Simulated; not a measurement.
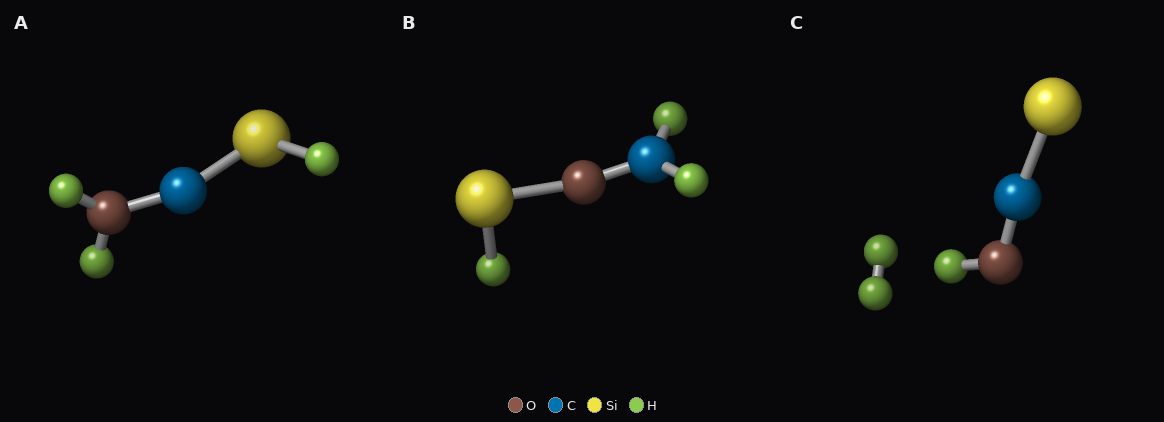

3 stationary structures of one formula. Charge +1, singlet. Geometries: PBE-D4/def2-SVP. Electronic energies: PBE-D4/def2-SVP, without zero-point energy. No frequency run is at hand to confirm each as a minimum.

Question: Rank them by energy, lowest first.

Answer: B is lowest (Cs); C lies 3.155 eV above it, A lies 3.280 eV above it (Cs).

Time and hardware: 3 timed runs behind this (inputs of 6 atoms) needed 7.5 to 17 s of wall time each, on 2 threads of Arm Neoverse V2. The hosts were shared with other jobs. The program was a development build.
